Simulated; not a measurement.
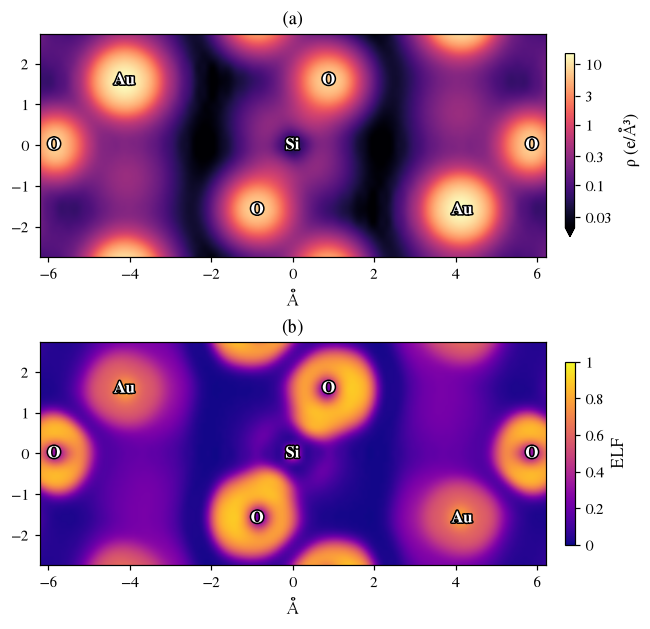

SiAu2O3. (a) valence electron density; (b) electron localisation function on the (110) plane of the conventional cell.

Space group P-3m1; a cell that goes back to a database of computed crystals (as listed there, or changed since), not necessarily the ambient phase; started from the CaSm2S3-164 prototype, which need not be the ambient phase.

These are results of DFT, r2SCAN+rVV10, plane waves, PAW, not measurements.

Core electrons are frozen (PAW), and the valence fields are smoothed inside the atomic spheres.

Input file:

```
crystal:
  lattice:
    - [2.7582034768, 0.0, 0.0]
    - [-1.3791017384, 2.3886742797, 0.0]
    - [0.0, 0.0, 11.7310590844]
  atoms:
    - { symbol: Si, position: [0.0, 0.0, 0.0] }
    - { symbol: Au, position: [0.3333333333, 0.6666666667, 0.6467405482] }
    - { symbol: Au, position: [0.6666666667, 0.3333333333, 0.3532594518] }
    - { symbol: O, position: [0.3333333333, 0.6666666667, 0.0748337997] }
    - { symbol: O, position: [0.6666666667, 0.3333333333, 0.9251662003] }
    - { symbol: O, position: [0.0, 0.0, 0.5] }
kpoints:
  mp_grid: { grid: [12, 12, 4] }
  band_path:
    path:
      - [0.0, 0.0, 0.0]
      - [0.5, 0.0, 0.0]
      - [0.3333333333, 0.3333333333, 0.0]
      - [0.0, 0.0, 0.5]
      - [0.5, 0.0, 0.5]
      - [0.3333333333, 0.3333333333, 0.5]
    npoints: 1
hamiltonian:
  xc: r2scan
  dispersion: rvv10
scf:
  occupations: { method: fermi_dirac, width: 0.03 }
  n_extra_bands: 5
output:
  forces: true
  stress: true
  eigenvalues: true
  write_density: true
  write_potential: true
  elf: true
  volumetric_format: npy
```

Launched as:

```sh
dft run input.yaml --threads 2 --pin off --max-ram 2211MiB --backend cpu --events-out ev --progress --plain --runs-dir out
```

Below, planes, directions and counts refer to the conventional cell (a = 2.76 Å, b = 2.76 Å, c = 11.73 Å, α = 90.00°, β = 90.00°, γ = 120.00°).

> Read the bonding off the picture.

The section cuts through Si, Au and O sites. Si–O (1.82 Å): the density is about 0.88 e/Å³ at the midpoint; the ELF peaks at about 0.85 between the atoms. Au–O (2.35 Å): the density is about 0.45 e/Å³ at the midpoint; the ELF is about 0.15 at the midpoint; no localised pair shows between them. Between the atoms the lowest density in this plane is 0.02 e/Å³. The ELF also peaks beside O, away from the bonds: lone-pair regions. The features right at Au lie inside the PAW spheres, where the map follows smoothed inner orbitals and isn't to be read closely.

Timing: the r2SCAN+rVV10 single point behind this (6 atoms in its input) took 20 s (wall time) on 2 threads of Arm Neoverse V2, with a peak memory of 0.72 GiB. The host was shared, and the program was a development build.
